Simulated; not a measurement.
**CH₁₂O₈: geometry relaxation (part 3 of 3)**

Continued. System: CH₁₂O₈ (disordered cell, 21 atoms in the cell). Method: DFT PBEsol, scalar-relativistic, plane waves, PAW, no spin polarisation; cutoff 420 eV, 1×1×1 k-mesh, Fermi–Dirac smearing of 0.02 eV. The run did not end well. It belongs to a series of runs on one base structure; here: start relaxed.

Geometry of the input (Å; fractional positions):
```
6.2658  0.0000  0.0000
0.0000  6.2658  0.0000
0.0000  0.0000  6.2658
O  0.8333  0.8640  0.9044
H  0.8475  0.8123  0.7595
H  0.8965  0.7521  0.9904
O  0.4274  0.2069  0.9485
H  0.5206  0.3256  0.9149
H  0.4301  0.1198  0.8209
O  0.6511  0.2039  0.2839
H  0.6977  0.3489  0.2581
H  0.7778  0.1326  0.3364
O  0.7026  0.2798  0.6580
H  0.7745  0.2964  0.7938
H  0.7971  0.3486  0.5569
O  0.7235  0.7083  0.3213
H  0.7843  0.6351  0.1995
H  0.5748  0.7271  0.2831
O  0.2497  0.4588  0.3687
H  0.2328  0.5855  0.2817
H  0.2745  0.3459  0.2661
C  0.2966  0.9782  0.4786
O  0.4712  0.9268  0.5262
O  0.1221  1.0297  0.4310
```

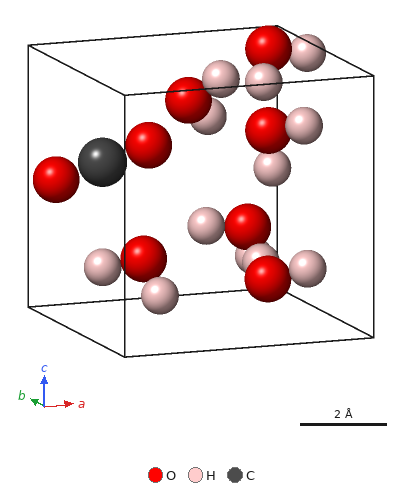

*The geometry at step 11 of the log (spheres-only view of the cell of the calculation, seen slightly off an axis).*

## Trajectory as extended XYZ, continued
```
21
Lattice="6.2658 0.0000 0.0000 0.0000 6.2658 0.0000 0.0000 0.0000 6.2658" Properties=species:S:1:pos:R:3:forces:R:3 step=7 energy=-4921.49353
O     5.3671    5.2041    5.7243    0.2493  -0.3953  -0.2748
H     5.0464    4.7825    4.8860    0.2210   0.0834   0.6574
H     6.2997    4.9099    5.7933   -0.4035   0.1323  -0.2076
O     2.1913    1.6230    5.7004    0.4492  -0.9422   0.0271
H     2.9541    2.1522    5.3581   -0.0895  -0.2903  -0.0897
H     2.6109    0.7159    5.7648   -0.3782   1.2528   0.1493
O     4.0946    1.0977    1.4864    0.0575  -0.2020   0.0888
H     4.1417    2.0502    1.7097   -0.0343   0.1565  -0.0556
H     4.8148    0.7127    2.0190   -0.1031  -0.0081  -0.1407
O     4.6677    2.3094    4.4998    0.8587   0.1316  -0.5943
H     5.3488    1.7178    4.8901   -0.3610   0.2200  -0.0232
H     5.0706    2.5989    3.6353   -0.5110  -0.0883   0.5983
O     4.6543    3.9127    2.0639   -0.3208   0.1585   0.0276
H     4.8179    4.2337    1.1466    0.0307   0.0830  -0.0105
H     3.7793    4.2999    2.2902    0.3026  -0.3071  -0.0260
O     1.6285    3.0020    1.9053   -0.3511   0.6507  -0.5397
H     1.1206    3.6518    1.3612    0.3094  -0.6382   0.5262
H     1.8498    2.3076    1.2387    0.0734   0.0627  -0.1599
C     1.7591    6.0705    3.2800    0.0514   0.1216  -0.0084
O     2.7321    5.5936    3.7322   -0.4019   0.0830  -0.1171
O     0.7774    6.5181    2.8309    0.3522  -0.2634   0.1719
21
Lattice="6.2658 0.0000 0.0000 0.0000 6.2658 0.0000 0.0000 0.0000 6.2658" Properties=species:S:1:pos:R:3:forces:R:3 step=8 energy=-4921.73170
O     5.4043    5.1597    5.7756    0.0929  -0.3261  -0.1755
H     5.0087    4.6636    5.0149    0.2706   0.0472   0.5165
H     6.3559    4.9383    5.7320   -0.3158   0.0578  -0.1059
O     2.1882    1.6269    5.6685    0.5574  -0.9711   0.3418
H     2.9434    2.1281    5.2705   -0.0724  -0.2421  -0.0695
H     2.6500    0.7791    5.9450   -0.4288   1.2232  -0.1485
O     4.0428    1.0723    1.4922    0.1296   0.0262   0.1046
H     4.1364    2.0382    1.6575   -0.0397  -0.0200  -0.0714
H     4.8101    0.6962    1.9642   -0.1615  -0.0376  -0.1649
O     4.6835    2.4045    4.5132    0.6184   0.0893  -0.4476
H     5.3349    1.7628    4.8672   -0.2696   0.1809   0.0386
H     5.0480    2.6434    3.6225   -0.4087   0.0201   0.3670
O     4.6627    3.8934    2.0568   -0.1573  -0.0351   0.0904
H     4.8224    4.2749    1.1629    0.1025   0.1050  -0.1257
H     3.7670    4.2085    2.2947    0.0801  -0.1736  -0.0303
O     1.6908    3.0481    1.8461   -0.8450   0.8449  -0.6563
H     0.9973    3.6096    1.3956    0.8039  -0.8209   0.6772
H     1.8995    2.3813    1.1464    0.0305   0.0805  -0.1791
C     1.7638    6.0554    3.2956    0.1770   0.0604   0.0573
O     2.7248    5.5694    3.7574   -0.2613   0.0176  -0.0780
O     0.7923    6.5101    2.8372    0.0974  -0.1256   0.0585
21
Lattice="6.2658 0.0000 0.0000 0.0000 6.2658 0.0000 0.0000 0.0000 6.2658" Properties=species:S:1:pos:R:3:forces:R:3 step=9 energy=-4921.97730
O     5.4285    5.0999    5.8381    0.2287  -0.2051   0.0020
H     5.0136    4.5239    5.1513    0.2242  -0.1042   0.2628
H     6.3915    4.9721    5.7087   -0.4108   0.0303   0.0035
O     2.2031    1.6190    5.6652    0.5188  -0.6022   0.3125
H     2.9303    2.0974    5.1900   -0.1193  -0.1925   0.0459
H     2.7139    0.8735    6.0905   -0.3040   0.8189  -0.2027
O     4.0100    1.0663    1.4671    0.1876   0.1010   0.1557
H     4.1482    2.0290    1.6355   -0.0631  -0.0597  -0.1204
H     4.7835    0.6578    1.9012   -0.1688  -0.0684  -0.1890
O     4.6939    2.5088    4.5219    0.3698   0.0082  -0.3349
H     5.3099    1.8222    4.8492   -0.1805   0.1565   0.0718
H     4.9914    2.6738    3.5936   -0.2804   0.1556   0.2396
O     4.6629    3.8615    2.0507   -0.1224  -0.0805   0.0702
H     4.8540    4.2929    1.1825    0.1280   0.0539  -0.1314
H     3.7449    4.1268    2.2591   -0.0058  -0.1029  -0.0337
O     1.7346    3.1171    1.7769   -1.1506   0.7291  -0.4937
H     0.9010    3.5661    1.4496    1.1104  -0.6849   0.5504
H     1.9154    2.4641    1.0562    0.0338   0.0751  -0.2249
C     1.7697    6.0416    3.3087    0.2011   0.0059   0.0704
O     2.7186    5.5402    3.7744   -0.1577  -0.0003  -0.0584
O     0.8077    6.5102    2.8457   -0.0375  -0.0327   0.0027
21
Lattice="6.2658 0.0000 0.0000 0.0000 6.2658 0.0000 0.0000 0.0000 6.2658" Properties=species:S:1:pos:R:3:forces:R:3 step=10 energy=-4922.19342
O     5.4352    5.0340    5.8926    0.2408  -0.1886   0.0654
H     5.0611    4.3710    5.2591    0.1494  -0.1354   0.1257
H     6.4015    4.9973    5.7367   -0.3580   0.0154   0.0624
O     2.2180    1.5987    5.6633    0.4622  -0.2898   0.3375
H     2.9210    2.0734    5.1500   -0.1344  -0.1540   0.0599
H     2.7722    0.9681    6.2020   -0.2110   0.4952  -0.2061
O     3.9753    1.0614    1.4721    0.3208   0.1003   0.1160
H     4.1675    2.0235    1.5978   -0.0886  -0.0865  -0.0349
H     4.7796    0.6287    1.8243   -0.2789  -0.0212  -0.2195
O     4.6847    2.5796    4.5304    0.2414   0.0552  -0.1160
H     5.2942    1.8798    4.8359   -0.1107   0.1010   0.0363
H     4.9467    2.7500    3.5945   -0.2047   0.1754   0.0527
O     4.6462    3.8305    2.0460   -0.1449  -0.1070   0.0238
H     4.8832    4.2804    1.1938    0.1173   0.0441  -0.0767
H     3.7111    4.0735    2.2069    0.0064  -0.0828  -0.0376
O     1.7453    3.1540    1.7206   -0.7106   0.4127  -0.2955
H     0.8692    3.5473    1.4894    0.7168  -0.3705   0.2776
H     1.9187    2.5446    0.9576   -0.0135   0.0567  -0.1733
C     1.7707    6.0342    3.3137    0.2010  -0.0224   0.0693
O     2.7136    5.5201    3.7749   -0.1320  -0.0013  -0.0603
O     0.8117    6.5141    2.8544   -0.0694   0.0019  -0.0062
21
Lattice="6.2658 0.0000 0.0000 0.0000 6.2658 0.0000 0.0000 0.0000 6.2658" Properties=species:S:1:pos:R:3:forces:R:3 step=11 energy=-4922.42229
O     5.5214    4.9172    6.0286    0.2441  -0.1694   0.0788
H     5.1422    4.2504    5.3898    0.1590  -0.1313   0.1062
H     6.4866    4.9052    5.8600   -0.3759   0.0196   0.0571
O     2.2382    1.6304    5.6693    0.4463  -0.2611   0.4062
H     2.9154    2.1281    5.1452   -0.0649  -0.1508   0.0586
H     2.8287    1.0551    6.2446   -0.2550   0.4807  -0.2988
O     4.0042    1.0374    1.3753    0.4285   0.1003   0.1829
H     4.1970    1.9902    1.5800   -0.0782  -0.1417  -0.0572
H     4.8243    0.5749    1.6498   -0.3811   0.0495  -0.2489
O     4.6618    2.6973    4.5633    0.2897  -0.0464  -0.0578
H     5.2684    1.9587    4.7747   -0.1595   0.1664   0.0190
H     4.8447    2.9209    3.6143   -0.1820   0.1828  -0.0293
O     4.5472    3.7498    2.0632   -0.2604  -0.0093  -0.0384
H     4.8859    4.2331    1.2561    0.0477  -0.0779   0.0935
H     3.5876    3.9657    2.1179    0.1219  -0.1044  -0.0822
O     1.7270    3.2231    1.6063   -0.5163   0.3962  -0.1703
H     0.8469    3.6101    1.3988    0.5814  -0.2916   0.1903
H     1.9054    2.6265    0.8291   -0.0368  -0.0198  -0.1947
C     1.7704    6.0074    3.3834    0.0081   0.0610  -0.0183
O     2.7481    5.5331    3.8095   -0.0989  -0.0264  -0.0206
O     0.7754    6.4495    2.9570    0.0823  -0.0281   0.0246
21
Lattice="6.2658 0.0000 0.0000 0.0000 6.2658 0.0000 0.0000 0.0000 6.2658" Properties=species:S:1:pos:R:3:forces:R:3 step=12 energy=-4922.63222
O     5.5490    4.8038    6.1515    0.5046  -0.0496   0.0368
H     5.2273    4.1129    5.4984   -0.0240  -0.1031  -0.0103
H     6.5021    4.9245    5.9432   -0.4682  -0.0441   0.1883
O     2.2711    1.6549    5.6967    0.1113  -0.0626   0.0707
H     2.9384    2.1200    5.1349   -0.0447  -0.0018   0.0555
H     2.8726    1.1336    6.3004   -0.0285   0.1445  -0.0443
O     4.0003    1.0366    1.3442    0.5490  -0.1218   0.1746
H     4.2303    1.9728    1.5887   -0.0972  -0.0562  -0.0130
H     4.8234    0.5289    1.5138   -0.4578   0.1287  -0.2260
O     4.6678    2.7710    4.5814    0.3438  -0.2121  -0.0388
H     5.2628    2.0008    4.7061   -0.2185   0.2753  -0.0532
H     4.7526    3.0332    3.6182   -0.1417   0.1484   0.0369
O     4.4627    3.6814    2.0900   -0.1686   0.1148  -0.1820
H     4.9044    4.1655    1.3239   -0.1436  -0.1495   0.2575
H     3.4954    3.8942    2.0319    0.2131  -0.1579  -0.0489
O     1.7681    3.3224    1.4967   -0.6459   0.2518  -0.1525
H     0.8311    3.6048    1.4109    0.6260  -0.1256   0.0983
H     1.8920    2.6970    0.7231    0.0970  -0.0052  -0.1429
C     1.7648    6.0124    3.3881    0.0247   0.0334  -0.0387
O     2.7295    5.5188    3.8199   -0.1089   0.0098  -0.0072
O     0.7811    6.4745    2.9542    0.0783  -0.0173   0.0392
21
Lattice="6.2658 0.0000 0.0000 0.0000 6.2658 0.0000 0.0000 0.0000 6.2658" Properties=species:S:1:pos:R:3:forces:R:3 step=13 energy=-4922.80907
O     5.6165    4.7563    6.3199    0.3713  -0.0134  -0.0027
H     5.2987    4.1056    5.6182   -0.0631  -0.0754  -0.0284
H     6.5434    4.9675    6.0772   -0.3427  -0.0544   0.1556
O     2.3213    1.6907    5.6877    0.0499  -0.0622   0.0169
H     2.9923    2.1744    5.1480    0.0040   0.0162   0.0097
H     2.9226    1.1773    6.3052   -0.0311   0.0908  -0.0489
O     4.0175    0.9628    1.2889    0.4981  -0.1042   0.1598
H     4.2621    1.8754    1.6040   -0.0836  -0.0942  -0.0245
H     4.8403    0.4310    1.3402   -0.4130   0.1320  -0.1797
O     4.7057    2.8670    4.6293    0.3126  -0.2086  -0.0303
H     5.2857    2.0787    4.6824   -0.1862   0.2733  -0.0231
H     4.6939    3.1353    3.6530   -0.0834   0.0944   0.1093
O     4.3786    3.5645    2.1505   -0.0580   0.1381  -0.2592
H     4.8705    4.0872    1.4472   -0.1635  -0.1827   0.3094
H     3.4124    3.7645    2.0258    0.0558  -0.0964  -0.0784
O     1.7713    3.4301    1.3312   -0.3648   0.2457  -0.0209
H     0.8345    3.7040    1.2460    0.3938  -0.0783   0.0626
H     1.9048    2.7611    0.5890    0.0806  -0.0317  -0.1173
C     1.6912    5.9867    3.3909    0.1394  -0.0376  -0.0039
O     2.6331    5.4826    3.8554   -0.0002  -0.0463   0.0441
O     0.7304    6.4617    2.9260   -0.1160   0.0939  -0.0493
21
Lattice="6.2658 0.0000 0.0000 0.0000 6.2658 0.0000 0.0000 0.0000 6.2658" Properties=species:S:1:pos:R:3:forces:R:3 step=14 energy=-4922.92788
O     5.6361    4.6872    6.4464    0.1362   0.1042  -0.0704
H     5.3007    4.0845    5.7033   -0.0249  -0.0772   0.0364
H     6.5339    4.9619    6.1737   -0.1556  -0.0297   0.1055
O     2.3453    1.7252    5.6711    0.0123   0.0135  -0.0348
H     3.0247    2.2075    5.1409    0.0225   0.0093   0.0061
H     2.9398    1.2253    6.3087   -0.0014  -0.0002   0.0008
O     4.0097    0.9053    1.2622    0.5667  -0.2453   0.0504
H     4.2745    1.7930    1.6299   -0.0456  -0.1100  -0.0604
H     4.8297    0.3675    1.1576   -0.5519   0.2387  -0.0399
O     4.7336    2.9224    4.6710    0.1936   0.0278  -0.1859
H     5.3287    2.1466    4.6356   -0.1471   0.2474  -0.0263
H     4.6302    3.2404    3.7029   -0.0305  -0.1811   0.1922
O     4.2937    3.4726    2.1909    0.1051   0.0766  -0.0804
H     4.8356    4.0159    1.5515   -0.1726  -0.1183   0.1748
H     3.3355    3.6736    1.9961   -0.0642  -0.0396  -0.0647
O     1.8040    3.5447    1.2132   -0.1954   0.0931  -0.0723
H     0.8444    3.7390    1.2076    0.2874  -0.0704   0.0546
H     1.9324    2.8388    0.4940    0.0348   0.0328   0.0039
C     1.7056    5.9796    3.3861    0.0181   0.0293  -0.0557
O     2.6094    5.4248    3.8728   -0.1654   0.0672  -0.0352
O     0.7793    6.5085    2.9006    0.1779  -0.0707   0.1033
21
Lattice="6.2658 0.0000 0.0000 0.0000 6.2658 0.0000 0.0000 0.0000 6.2658" Properties=species:S:1:pos:R:3:forces:R:3 step=15 energy=-4923.01737
O     5.6125    4.7069    6.5347   -0.0710   0.0204  -0.1024
H     5.3107    4.1023    5.7731   -0.0426   0.0979   0.0370
H     6.5069    5.0068    6.2877    0.0147  -0.0232   0.0707
O     2.3784    1.7664    5.6359    0.0678   0.0279  -0.0175
H     3.0943    2.2337    5.1391   -0.0194   0.0243   0.0135
H     2.9325    1.2431    6.2952   -0.0106  -0.0252  -0.0030
O     3.9671    0.8213    1.2393    0.3753  -0.0376   0.0208
H     4.2914    1.6917    1.6048   -0.1085  -0.2225  -0.0843
H     4.7422    0.2529    1.0286   -0.3377   0.1115   0.0131
O     4.7800    2.9968    4.6894    0.0159   0.0654  -0.2105
H     5.3802    2.2315    4.6443    0.0007   0.0602  -0.0258
H     4.5934    3.2523    3.7103    0.0387  -0.0974   0.2226
O     4.2339    3.3771    2.2020    0.1569   0.0172   0.0324
H     4.7799    3.9660    1.6134   -0.1477  -0.0947   0.1015
H     3.2741    3.5673    1.9807   -0.0721   0.0235  -0.0900
O     1.8435    3.6429    1.1063   -0.5242   0.0577  -0.0008
H     0.8663    3.7257    1.2082    0.5817  -0.0783   0.0505
H     1.9682    2.9049    0.4150    0.0468   0.0402  -0.0323
C     1.7322    5.9996    3.4016    0.0031   0.0534  -0.0500
O     2.5885    5.3956    3.9179   -0.2356   0.1310  -0.1106
O     0.8506    6.5792    2.8885    0.2678  -0.1518   0.1652
```

## Outcome

- outcome: not converged
- hardware: 1 thread of Arm Neoverse V2, 24 GiB of memory available, shared host
- wall time: 21 s
- peak memory: 0.33 GiB

## What went wrong

The run did not converge: “geometry relaxation did not converge after 15 steps: max|allowed force component| = 5.82e-1 eV/Å (threshold 3.0e-1). Raise `relax.max_steps` over both its present limit and 15, loosen `relax.f_tol`, or start from a geometry closer to equilibrium …” Its last values aren't those of a finished run. The input asks for low accuracy.
